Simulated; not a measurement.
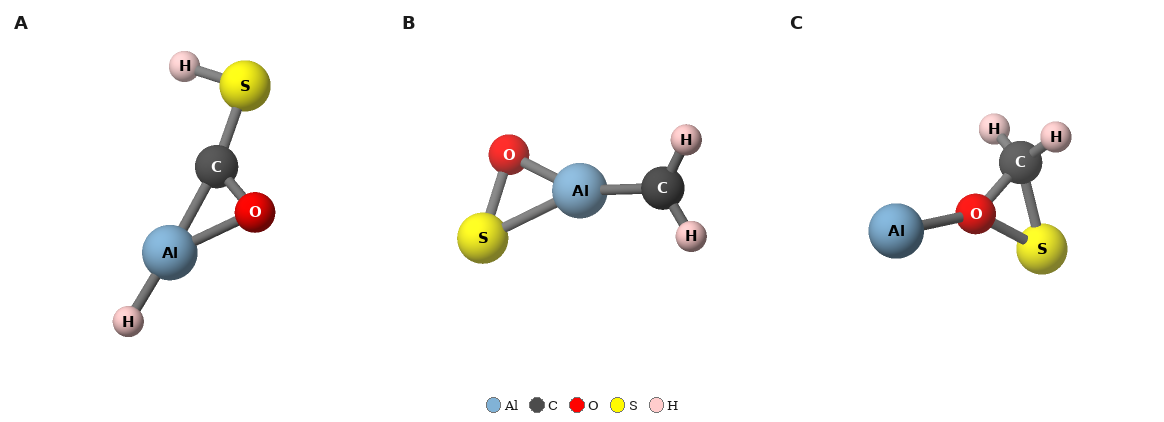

3 stationary structures of one formula. State: charge +1, singlet. Geometries: PBE-D4/def2-SVP. Electronic energies: PBE-D4/def2-SVP, without zero-point energy. No frequency run is at hand to confirm each as a minimum.

Question: Which is lowest in energy, and by how much?

Answer: A is lowest (Cs); C lies 15.5 kcal/mol above it (Cs), B lies 55.2 kcal/mol above it (C1).

Time and hardware: 3 timed runs behind this (inputs of 6 atoms) took 7.5 to 14 s of wall time each, on 2 threads of AMD EPYC 9B45. The hosts were shared with other jobs. The program was a development build.
